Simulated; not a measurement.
## Na$_{2}$BrF: single-point calculation

The run: single-point calculation of Na$_{2}$BrF (4 atoms in the cell). Method and program: independent-particle optics of PBE with spin-orbit coupling bands, plane waves, PAW.

The structure was built on a prototype by a generator; it need not be a known phase. The geometry comes from this level: r2SCAN.

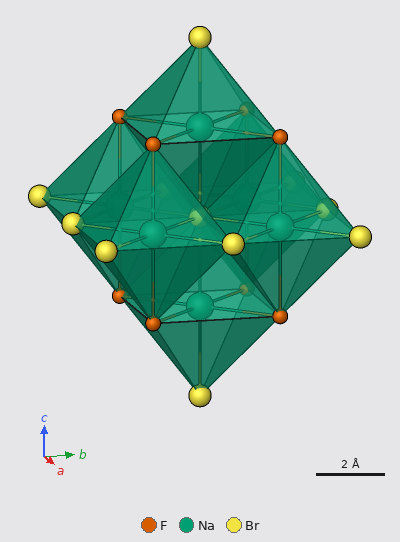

Fig. 1: The structure (polyhedral view of the cell of the calculation, seen slightly off an axis; polyhedra are completed across the faces of the cell). An atom can appear more than once, as a periodic image.

**The input**
```yaml
crystal:
  lattice:
    - [3.8886856416, 0.0, 0.0]
    - [0.0, 3.8886856416, 0.0]
    - [0.0, 0.0, 5.4305678406]
  atoms:
    - { symbol: F, position: [0.0, 0.0, 0.0] }
    - { symbol: Na, position: [0.0, 0.0, 0.5] }
    - { symbol: Br, position: [0.5, 0.5, 0.5] }
    - { symbol: Na, position: [0.5, 0.5, 0.0] }
kpoints:
  mp_grid: { grid: [4, 4, 4] }
hamiltonian:
  xc: pbe
scf:
  occupations: { method: fixed }
  n_extra_bands: 32
magnetization:
  noncollinear: true
  spin_orbit: true
output:
  optics: { e_range: [0, 19], de: 0.05, sigma: 0.1, bands: scf }
```

Command:
```bash
dft run input.yaml --threads 4 --pin off --max-ram 3686MiB --backend cpu --events-out ev --progress --plain --runs-dir out
```

**What the program printed**
```
scf.n_extra_bands = 32 over 32 filled bands (N_el = 32.0): the run solves 64 bands
Engine: dft, aarch64-unknown-linux-gnu
Pseudopotentials: kind: paw_fr
Pseudopotential: F, paw_fr, valence charge 7, recommended cutoff 420 eV (normal), F.paw#standard-fr
Pseudopotential: Na, paw_fr, valence charge 9, recommended cutoff 420 eV (normal), Na.paw#standard-fr
Pseudopotential: Br, paw_fr, valence charge 7, recommended cutoff 420 eV (normal), Br.paw#standard-fr
Functional definition: PBE
  parameter kappa = 0.804
  parameter beta = 0.06672455060314922
  exchange = pbe_x(kappa = kappa, mu = beta*pi^2/3)
  correlation = pbe_c(beta = beta)
non-collinear run that drives no moment, with spin-orbit: no starting moment large enough to seed its density (crystal.atoms[].spin), no starting occupations that ask for one, no magnetisation constraint and no magnetic field, so the semilocal B_xc is pinned to zero
Crystal: 4 atoms, lattice volume = 82.120 Å³
Basis set: ecut = 420 eV, 1635 PW (Γ)
Bands: 64, of which v1, the nominal top of the filled ones, is band 32 counted from 1 (31 counted from 0)
Symmetry: 16 space group operations + 16 with time reversal
Magnetic group: BNS 123.340 (UNI 1000), of the structure as read, at distance tolerance 4.3e-5 Å
k-points: 18 of 64
Projection manifold: j_resolved (fully-relativistic pseudo-atomic orbitals)
Non-local potential: F, projectors of the file, l = 0: 2, l = 1: 4, l = 2: 2
Non-local potential: Na, projectors of the file, l = 0: 3, l = 1: 4, l = 2: 2
Non-local potential: Br, projectors of the file, l = 0: 2, l = 1: 4, l = 2: 4
PAW form: soft (Blöchl's): semilocal exchange-correlation on the pseudo side does not see the compensation charge
PAW one-centre angular grid: F, 110 points (default); XC on 64 Gauss nodes
PAW one-centre angular grid: Na, 110 points (default); XC on 185 of its mesh's 2595 points in the sphere
PAW one-centre angular grid: Br, 110 points (default); XC on 64 Gauss nodes
Initial density: superposition of atomic densities (chi_scale 0.1, normalization cell, long waves kept (reshape's long-wave potential 0.03 eV rms))
Initial wavefunctions: pseudopotential atomic-orbital guess
Functional: x = pbe(κ = 0.804, μ = 0.2195149727645171), c = pbe(β = 0.06672455060314922)
SCF iter   1: F=—  HF=-6576.635017 eV  |F-HF|=—  |Δ(HF+E_count)|=         —  Δρ=2.13e-1  dr2=3.46e1  dr2_m=0.00e0 (ungated)  ethr=3.10e-3  |M|=0.00e0 ∫|m|=0.00e0 μB  |m|>n=0.0e0 m-floor=0.0e0 τ_xc=0.0e0  β_m=0.30  ⟨swp⟩=4.9  Hψ=2042  notcnv=0  defer=492
preconditioner: auto → Resta (q_TF=auto, 2.332 Å⁻¹)  ε∞=2.2  [insulator: Δε(μ)=0.710 eV  Ē_g=12.729 eV  n_scr=20 (ndim 8)  ℏωp=14.2 eV  f_vac=0.000  ε∞_Penn≈2.2]
spin=Noncollinear: Resta preconditioning applied to the charge; magnetization (m_x, m_y, m_z) channels mix plain (no charge-response kernel on spin).
SCF iter   2: F=—  HF=-6570.623178 eV  |F-HF|=—  |Δ(HF+E_count)|=    6.01e0  Δρ=6.22e-2  dr2=2.20e0  dr2_m=0.00e0 (ungated)  ethr=3.10e-3  |M|=0.00e0 ∫|m|=0.00e0 μB  |m|>n=0.0e0 m-floor=0.0e0 τ_xc=0.0e0  β_m=0.29  ⟨swp⟩=3.8  Hψ=1110  notcnv=0  defer=480
SCF iter   3: F=—  HF=-6570.116486 eV  |F-HF|=—  |Δ(HF+E_count)|=   5.07e-1  Δρ=3.36e-2  dr2=8.48e-1  dr2_m=0.00e0 (ungated)  ethr=3.10e-3  |M|=0.00e0 ∫|m|=0.00e0 μB  |m|>n=0.0e0 m-floor=0.0e0 τ_xc=0.0e0  β_m=0.56  ⟨swp⟩=2.0  Hψ=764  notcnv=0  defer=482
SCF iter   4: F=—  HF=-6569.814931 eV  |F-HF|=—  |Δ(HF+E_count)|=   3.02e-1  Δρ=8.58e-3  dr2=7.61e-2  dr2_m=0.00e0 (ungated)  ethr=2.65e-3  |M|=0.00e0 ∫|m|=0.00e0 μB  |m|>n=0.0e0 m-floor=0.0e0 τ_xc=0.0e0  β_m=0.72  ⟨swp⟩=2.2  Hψ=945  notcnv=0  defer=478
SCF iter   5: F=—  HF=-6569.799105 eV  |F-HF|=—  |Δ(HF+E_count)|=   1.58e-2  Δρ=1.40e-3  dr2=1.69e-3  dr2_m=0.00e0 (ungated)  ethr=2.38e-4  |M|=0.00e0 ∫|m|=0.00e0 μB  |m|>n=0.0e0 m-floor=0.0e0 τ_xc=0.0e0  β_m=0.82  ⟨swp⟩=2.1  Hψ=465  notcnv=0  defer=492
SCF iter   6: F=—  HF=-6569.799840 eV  |F-HF|=—  |Δ(HF+E_count)|=   7.35e-4  Δρ=4.54e-4  dr2=1.48e-4  dr2_m=0.00e0 (ungated)  ethr=5.28e-6  |M|=0.00e0 ∫|m|=0.00e0 μB  |m|>n=0.0e0 m-floor=0.0e0 τ_xc=0.0e0  β_m=0.86  ⟨swp⟩=2.0  Hψ=957  notcnv=0  defer=498
SCF iter   7: F=—  HF=-6569.799931 eV  |F-HF|=—  |Δ(HF+E_count)|=   9.09e-5  Δρ=1.27e-4  dr2=9.31e-6  dr2_m=0.00e0 (ungated)  ethr=4.62e-7  |M|=0.00e0 ∫|m|=0.00e0 μB  |m|>n=0.0e0 m-floor=0.0e0 τ_xc=0.0e0  β_m=0.80  ⟨swp⟩=2.0  Hψ=673  notcnv=0  defer=500
SCF iter   8: F=—  HF=-6569.799935 eV  |F-HF|=—  |Δ(HF+E_count)|=   4.37e-6  Δρ=4.59e-5  dr2=1.63e-6  dr2_m=0.00e0 (ungated)  ethr=2.91e-8  |M|=0.00e0 ∫|m|=0.00e0 μB  |m|>n=0.0e0 m-floor=0.0e0 τ_xc=0.0e0  β_m=0.90  ⟨swp⟩=2.0  Hψ=604  notcnv=0  defer=460
SCF iter   9: F=—  HF=-6569.799940 eV  |F-HF|=—  |Δ(HF+E_count)|=   4.39e-6  Δρ=3.83e-6  dr2=1.51e-8  dr2_m=0.00e0 (ungated)  ethr=5.11e-9  |M|=0.00e0 ∫|m|=0.00e0 μB  |m|>n=0.0e0 m-floor=0.0e0 τ_xc=0.0e0  β_m=0.95  ⟨swp⟩=2.0  Hψ=489  notcnv=0  defer=458
SCF iter  10: F=—  HF=-6569.799940 eV  |F-HF|=—  |Δ(HF+E_count)|=   2.32e-8  Δρ=2.05e-6  dr2=2.24e-9  dr2_m=0.00e0 (ungated)  ethr=4.71e-11  |M|=0.00e0 ∫|m|=0.00e0 μB  |m|>n=0.0e0 m-floor=0.0e0 τ_xc=0.0e0  β_m=0.96  ⟨swp⟩=2.0  Hψ=585  notcnv=0  defer=458
SCF iter  11: F=—  HF=-6569.799940 eV  |F-HF|=—  |Δ(HF+E_count)|=  2.06e-10  Δρ=2.09e-7  dr2=2.18e-11  dr2_m=0.00e0 (ungated)  ethr=7.01e-12  |M|=0.00e0 ∫|m|=0.00e0 μB  |m|>n=0.0e0 m-floor=0.0e0 τ_xc=0.0e0  β_m=0.95  ⟨swp⟩=2.0  Hψ=488  notcnv=0  defer=458
SCF iter  12: F=-6569.799940 eV  HF=-6569.799940 eV  |F-HF|=0.00e0  |Δ(HF+E_count)|=  3.46e-11  Δρ=4.21e-8  dr2=2.08e-12  dr2_m=0.00e0 (ungated)  ethr=1.00e-12  |M|=0.00e0 ∫|m|=0.00e0 μB  |m|>n=0.0e0 m-floor=0.0e0 τ_xc=0.0e0  ⟨swp⟩=13.2  Hψ=3795  notcnv=0
SCF 1 converged in 12 iterations: F = -6569.799940 eV  dr2 = 2.08e-12
  greatest PAW one-centre occupation: 0.999 electrons in one spin orbital (limit 2), on the Na atom at site 3 (counted from 0), in its partial waves of l = 0
```

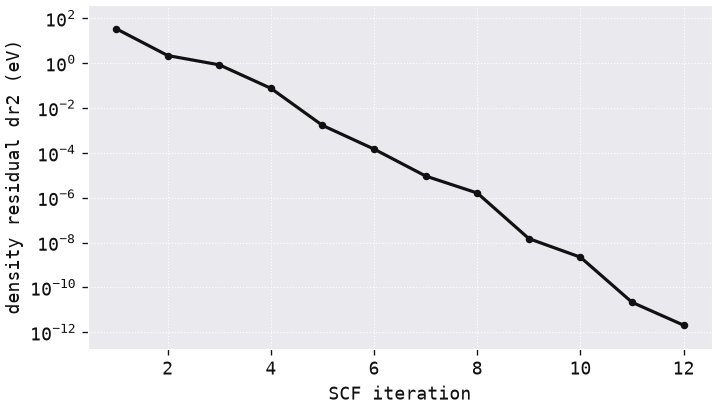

Fig. 2: Convergence of the self-consistent field: density residual dr2 against the SCF iteration. The residual falls at every step.

```
Optics k sum: 0 of 18 k-points
Optics k sum: 1 of 18 k-points
Optics k sum: 2 of 18 k-points
Optics k sum: 3 of 18 k-points
Optics k sum: 4 of 18 k-points
Optics k sum: 5 of 18 k-points
Optics k sum: 6 of 18 k-points
Optics k sum: 7 of 18 k-points
Optics k sum: 8 of 18 k-points
Optics k sum: 9 of 18 k-points
Optics k sum: 10 of 18 k-points
Optics k sum: 11 of 18 k-points
Optics k sum: 12 of 18 k-points
Optics k sum: 13 of 18 k-points
Optics k sum: 14 of 18 k-points
Optics k sum: 15 of 18 k-points
Optics k sum: 16 of 18 k-points
Optics k sum: 17 of 18 k-points
Optics k sum: 18 of 18 k-points
Optics k sum: 0 of 18 k-points
Optics k sum: 1 of 18 k-points
Optics k sum: 2 of 18 k-points
Optics k sum: 3 of 18 k-points
Optics k sum: 4 of 18 k-points
Optics k sum: 5 of 18 k-points
Optics k sum: 6 of 18 k-points
Optics k sum: 7 of 18 k-points
Optics k sum: 8 of 18 k-points
Optics k sum: 9 of 18 k-points
Optics k sum: 10 of 18 k-points
Optics k sum: 11 of 18 k-points
Optics k sum: 12 of 18 k-points
Optics k sum: 13 of 18 k-points
Optics k sum: 14 of 18 k-points
Optics k sum: 15 of 18 k-points
Optics k sum: 16 of 18 k-points
Optics k sum: 17 of 18 k-points
Optics k sum: 18 of 18 k-points
SCF converged after 12 iterations
Magnetization: |M| = 0.0000 μB,  M = (+0.0000, +0.0000, +0.0000) μB
Absolute magnetization: 0.0000 μB (∫|m|)
  site 0: m = (+0.0000, +0.0000, +0.0000) μB, |m| = 0.0000 μB  (R = 1.12 Å)
  site 1: m = (+0.0000, +0.0000, +0.0000) μB, |m| = 0.0000 μB  (R = 1.12 Å)
  site 2: m = (+0.0000, +0.0000, +0.0000) μB, |m| = 0.0000 μB  (R = 1.12 Å)
  site 3: m = (+0.0000, +0.0000, +0.0000) μB, |m| = 0.0000 μB  (R = 1.12 Å)
Free energy (F): -6569.799940 eV
Harris-Foulkes:  -6569.799940 eV  (|F-HF|=0.00e0)
Internal energy: -6569.799940 eV  (E = F + TS)
E sigma→0 (E₀):  -6569.799940 eV
Fermi energy:    1.139129 eV
--- Per-component energies (eV) ---
  E_band       = -486.587286
  E_kinetic    = 583.890084
  E_local      = -3424.380441  (includes V_loc(G=0)·N_el)
  E_nonlocal   = 374.236752
  E_hartree    = 1222.742209
  E_xc         = -424.859391
  E_vxc        = -309.277820  (∫ρ·V_xc dr)
  E_paw        = -2973.285438  (= ΣΔE_a)
  E_vpaw       = -156.542203  (= ΣTr[D̂ρ^β])
  E_aug_tail   = 0.001928  (compensation charges beyond the density's cutoff)
  E_ewald      = -1928.145643
  E_smearing   = -0.000000  (= −TS)
  E_closure    = 0.000000  (closes the sum)
  Σ components = -6569.799940   (vs F -6569.799940, Δ=0.00e0)
--- Band table (eV; the first three rows and the last of 18) ---
  k-point 0: bands = ["-48.0197", "-48.0197", "-47.9738", "-47.9738", "-20.0663", "-20.0663", "-20.0144", "-20.0144", "-19.9023", "-19.9023", "-19.8668", "-19.8668", "-19.8414", "-19.8414", "-19.8062", "-19.8062", "-17.7277", "-17.7277", "-11.8953", "-11.8953", "-0.5432", "-0.5432", "0.4507", "0.4507", "0.6147", "0.6147", "0.8559", "0.8559", "1.0588", "1.0588", "1.1391", "1.1391", "5.6506", "5.6506", "8.9460", "8.9460", "9.0410", "9.0410", "12.0647", "12.0647", "12.9888", "12.9888", "12.9973", "12.9973", "14.6655", "14.6655", "14.9176", "14.9176", "15.6170", "15.6170", "15.6972", "15.6972", "16.3161", "16.3161", "16.6042", "16.6042", "18.7008", "18.7008", "18.7457", "18.7457", "19.0987", "19.0987", "19.2649", "19.2649"]
  k-point 1: bands = ["-48.0197", "-48.0197", "-47.9738", "-47.9738", "-20.0665", "-20.0665", "-20.0163", "-20.0163", "-19.9022", "-19.9022", "-19.8675", "-19.8675", "-19.8454", "-19.8454", "-19.8063", "-19.8063", "-17.7211", "-17.7211", "-11.8781", "-11.8781", "-0.5447", "-0.5447", "0.5076", "0.5076", "0.6743", "0.6743", "0.6799", "0.6799", "0.8963", "0.8963", "1.0681", "1.0681", "6.3519", "6.3519", "8.8470", "8.8470", "9.1706", "9.1706", "11.6429", "11.6429", "12.8750", "12.8750", "12.8872", "12.8872", "13.4351", "13.4351", "14.9746", "14.9746", "15.5344", "15.5344", "15.9730", "15.9730", "16.0619", "16.0619", "18.3442", "18.3442", "19.0366", "19.0366", "19.0682", "19.0682", "19.6563", "19.6563", "20.7270", "20.7270"]
  k-point 2: bands = ["-48.0197", "-48.0197", "-47.9738", "-47.9738", "-20.0667", "-20.0667", "-20.0182", "-20.0182", "-19.9020", "-19.9020", "-19.8681", "-19.8681", "-19.8495", "-19.8495", "-19.8065", "-19.8065", "-17.7146", "-17.7146", "-11.8609", "-11.8609", "-0.5389", "-0.5389", "0.4379", "0.4379", "0.6547", "0.6547", "0.7344", "0.7344", "0.7704", "0.7704", "0.9602", "0.9602", "7.6015", "7.6015", "8.0266", "8.0266", "9.3242", "9.3242", "11.5791", "11.5791", "12.7275", "12.7275", "12.7807", "12.7807", "12.7956", "12.7956", "14.4829", "14.4829", "15.0351", "15.0351", "16.2909", "16.2909", "16.3904", "16.3904", "20.2961", "20.2961", "20.4361", "20.4361", "20.4460", "20.4460", "20.5405", "20.5405", "20.5675", "20.5675"]
  k-point 17: bands = ["-48.0188", "-48.0188", "-47.9731", "-47.9731", "-20.0781", "-20.0781", "-20.0215", "-20.0215", "-19.9181", "-19.9181", "-19.8689", "-19.8689", "-19.8536", "-19.8536", "-19.8168", "-19.8168", "-17.6872", "-17.6872", "-11.5278", "-11.5278", "-0.7378", "-0.7378", "-0.4259", "-0.4259", "0.1603", "0.1603", "0.3814", "0.3814", "0.4186", "0.4186", "0.5576", "0.5576", "8.8388", "8.8388", "9.2288", "9.2288", "9.2292", "9.2292", "12.1806", "12.1806", "12.6075", "12.6075", "12.9472", "12.9472", "13.1634", "13.1634", "13.3088", "13.3088", "16.5030", "16.5030", "16.5102", "16.5102", "18.2732", "18.2732", "18.2878", "18.2878", "18.3430", "18.3430", "18.7528", "18.7528", "19.4929", "19.4929", "20.4998", "20.4998"]
```

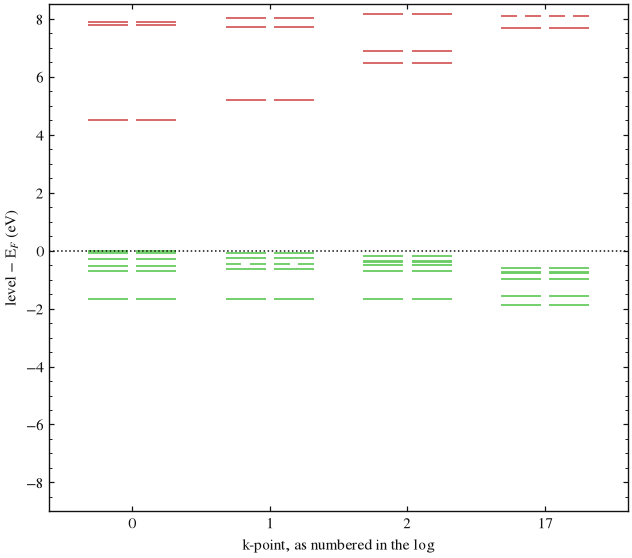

Fig. 3: Kohn–Sham levels near the Fermi level (dotted) at the few k-points that the log prints; levels within 0.02 eV of each other stand side by side. Among these points the highest filled and lowest empty levels are 4.51 eV apart, which is the gap on the mesh.

**Key numbers**

| quantity | value |
| --- | --- |
| outcome | converged |
| space group (tolerance 0.01 Å) | P4/mmm (123) |
| electrons treated | 32 |
| free energy | −6569.7999 eV |
| Fermi energy | 1.139 eV |
| gap on the k-point mesh | 4.51 eV |
| net moment of the cell | 0.00 μB |
| integrated absolute moment | 0.00 μB |
| hardware | 4 threads of Arm Neoverse V2, 24 GiB of memory available, shared host |
| wall time | 46 s (CPU time 2.1 min) |
| peak memory | 0.93 GiB |
